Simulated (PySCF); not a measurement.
C$_{5}$H$_{10}$AlN

Input

```
{"job": {"kind": "nmr", "xc": "PBE0", "basis": {"default": "pcSseg-1", "Al": "pcSseg-2"}}, "charge": 0, "multiplicity": 1}
Al    -0.020553    -0.077536    -0.060234
C      1.887703    -0.161552     0.352725
C      2.361185    -1.382758     1.142878
H      2.178823     0.776075     0.861142
H      2.413978    -0.113986    -0.621662
H      3.454122    -1.385523     1.285702
H      1.906607    -1.424566     2.145527
H      2.095774    -2.324622     0.637941
C     -1.064034     1.510903    -0.514087
C     -2.513299     1.284406    -0.946054
H     -0.504929     2.061286    -1.294987
H     -1.022562     2.184997     0.363567
H     -3.033387     2.231279    -1.164410
H     -2.578430     0.662908    -1.853053
H     -3.096105     0.764134    -0.169792
C     -0.973131    -1.790198    -0.047868
N     -1.520324    -2.815856    -0.057074
```

Command:

```sh
OMP_NUM_THREADS=1 python probes_run.py task.json out
```

Geometry: PBE0-D3(BJ)/def2-SVP.

These are results of PBE0/pcSseg-1 Al:pcSseg-2, SCF density, gas phase, non-relativistic (PySCF 2.14.0), not measurements.

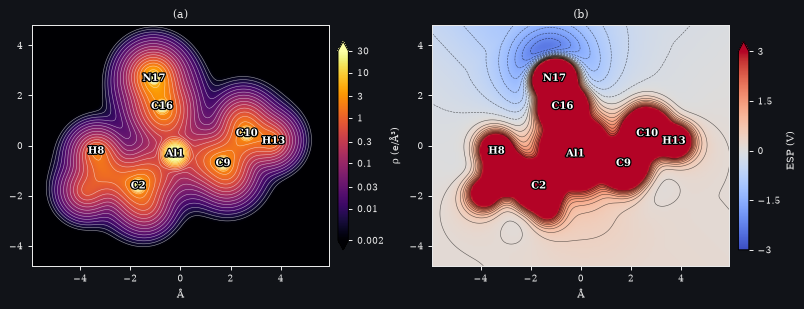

Figure 1. (a) total electron density; (b) molecular electrostatic potential on the plane of atoms C9, Al1 and C16.

Q: Interpret the plot.

A: The plane passes through Al, C, H and N nuclei. C–N (1.16 Å): ρ is about 3.5 e/Å³ halfway. C–C (1.53 Å): the density is about 1.6 e/Å³ at the midpoint. C–Al (1.95 Å): ρ at the midpoint is about 0.76 e/Å³. C–H (1.10 Å): the density is about 1.9 e/Å³ at the midpoint. In this plane, outside the dense part of the molecule, the potential is most negative (−2.4 V) near N17.

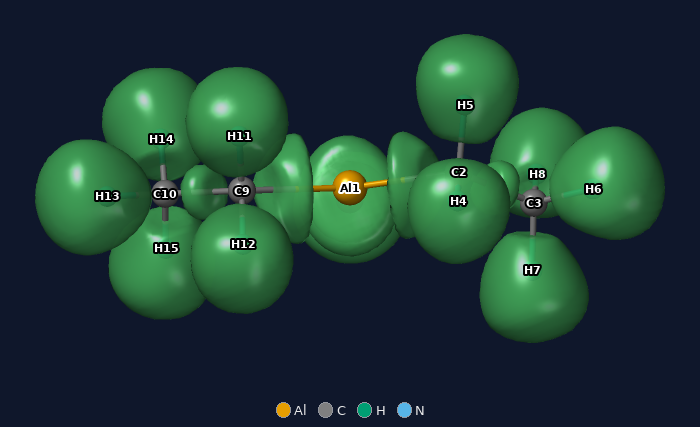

Figure 2. Isosurface of the ELF at 0.8 (green), seen from one side. Core shells and regions of very low density are left out.

Q: Identify the bonds, lone pairs and shells in this picture.

A: At this value the surface marks out two regions between bonded Al–C atoms (shared pairs), two regions between bonded C–C atoms (shared pairs), one region between bonded C–N atoms (shared pairs), ten regions around hydrogen nuclei, one lobe of the valence shell of C pointing towards Al (polar bonds) and one lobe on N, pointing away from the bonds (lone pairs). Profiles from the grid: C–N (1.16 Å): the ELF peaks at about 0.90 between the atoms: a short, multiple covalent bond. C–C (1.53 Å): the ELF peaks at about 0.95 between the atoms; localised, covalent bonding.

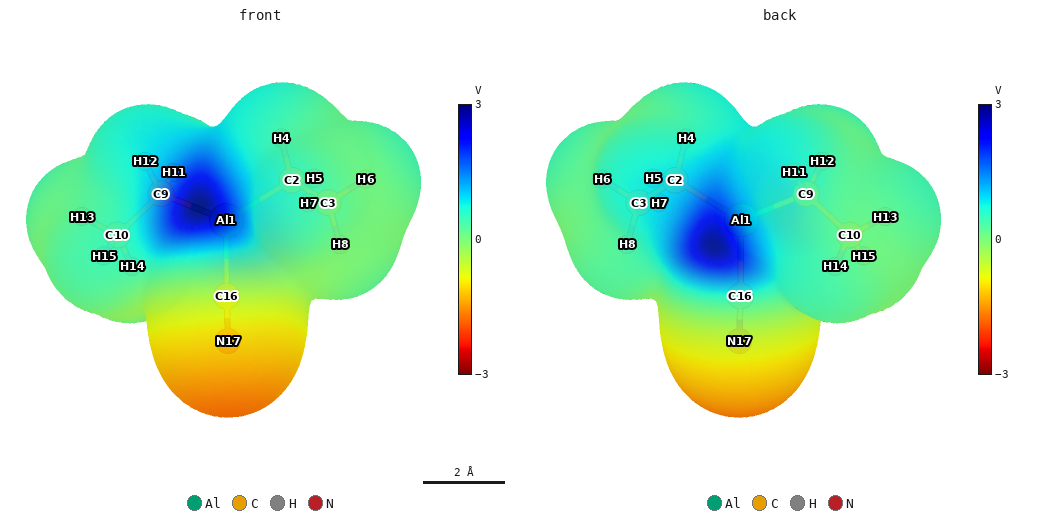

Figure 3. The molecular electrostatic potential painted on the density surface at 0.001 e/bohr³, seen from the front and from behind; the colour scale runs from red (negative) to blue (positive).

Q: Which sites attract a positive test charge, and which a negative one?

A: A positive charge is drawn to the negative regions and a negative charge to the positive ones. The most negative region (about −1.7 V) lies over N17, the most positive (about +2.8 V) over Al1. N17 is a likely acceptor of a hydrogen bond.

Time and hardware: the PBE0/pcSseg-1 Al:pcSseg-2 NMR shielding run behind this (17 atoms in its input) took 53 s of wall time on one thread of Intel Xeon at 2.7 GHz, with a peak memory of 1.1 GiB. The host was shared with other jobs.
